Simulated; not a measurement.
Input

```
crystal:
  periodic: [false, false, false]
  atoms:
    - {symbol: W, position_ang: [-0.317816, 0.094052, -0.777728]}
    - {symbol: C, position_ang: [1.378398, -0.372459, 1.396843]}
    - {symbol: Cl, position_ang: [3.042981, -0.792129, 1.153337]}
    - {symbol: C, position_ang: [0.365933, -1.372682, 1.139706]}
    - {symbol: C, position_ang: [-0.998242, -1.039132, 1.208630]}
    - {symbol: C, position_ang: [-1.410175, 0.339766, 1.250379]}
    - {symbol: C, position_ang: [-0.389169, 1.354326, 1.242711]}
    - {symbol: C, position_ang: [0.968430, 0.996875, 1.170064]}
    - {symbol: H, position_ang: [0.660271, -2.420932, 1.046581]}
    - {symbol: H, position_ang: [-1.752406, -1.828136, 1.153901]}
    - {symbol: H, position_ang: [-2.464920, 0.606912, 1.339070]}
    - {symbol: H, position_ang: [-0.674114, 2.409000, 1.215158]}
    - {symbol: H, position_ang: [1.728817, 1.778881, 1.101885]}
    - {symbol: C, position_ang: [1.395555, -0.332679, -1.778623]}
    - {symbol: O, position_ang: [2.338826, -0.566963, -2.400783]}
    - {symbol: C, position_ang: [-0.448818, 1.667227, -1.995455]}
    - {symbol: O, position_ang: [-0.531422, 2.600526, -2.678560]}
    - {symbol: C, position_ang: [-1.186077, -1.183456, -2.038865]}
    - {symbol: O, position_ang: [-1.706053, -1.939010, -2.748269]}
basis:
  gaussian: {orbitals: def2-TZVP, fitting: {mean_field: def2-universal-jkfit}, initial_orbitals: start.molden}
magnetization: {spin_polarized: true, initial_magnetization: 2}
hamiltonian: {xc: pbe0, dispersion: d4}
scf: {omitted_lower_state_checks: [starts]}
output: {orbitals: {seedname: orbitals}}
```

Command:

```sh
dft run in.yaml --threads 2 --pin off --events-out ev --progress --plain --max-ram 32768MiB --backend cuda --devices 0, --max-vram 18GiB
```

Geometry: r2SCAN-D4/def2-SVP; core potentials replace the inner electrons of W.

Computed with an electronic-structure code, UKS PBE0-D4/def2-TZVP.

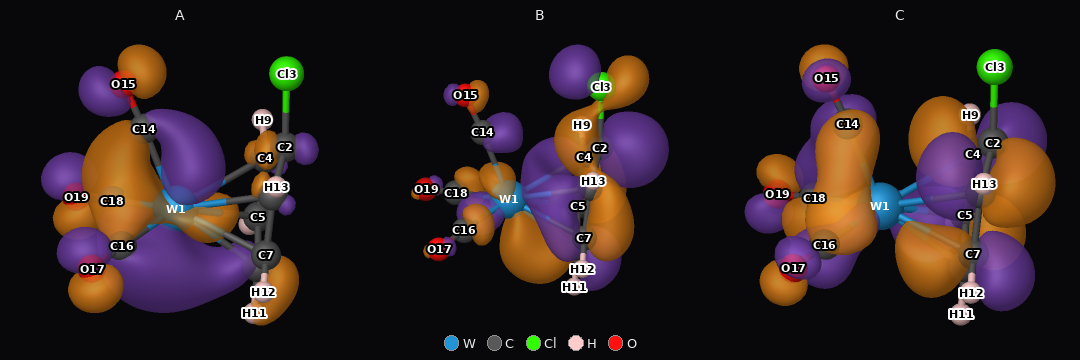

C₉H₅ClO₃W (triplet). Three frontier orbitals at ±0.08 Å⁻³ᐟ² (orange and purple are the two phases), in no order.

> Which picture is the HOMO−1, the HOMO and the LUMO? All are α orbitals.

A is the HOMO−1 (α) (−6.67 eV). By Hirshfeld shares it lies mainly on W1 (about 50 %), C14 (about 10 %), C16 (about 10 %) and C18 (about 10 %). B is the HOMO (α) (−4.46 eV). It lies mainly on C2 (about 30 %), W1 (about 15 %), Cl3 (about 10 %), C6 (about 10 %), C4 (about 5 %) and C8 (about 5 %). C is the LUMO (α) (−1.74 eV). Its weight (Hirshfeld) is mainly on C4 (about 15 %), C8 (about 15 %), C5 (about 10 %), C7 (about 10 %), W1 (about 10 %), C16 (about 5 %) and C18 (about 5 %).

> What is the gap between the highest occupied and lowest empty α orbitals?

2.72 eV between the orbital energies.

Timing: the PBE0-D4/def2-TZVP single point behind this (19 atoms in its input) took 14 s of wall time on one NVIDIA H100 GPU, with 2 threads of AMD EPYC 7R13. The host and GPU were shared with other jobs. The program was a development build.
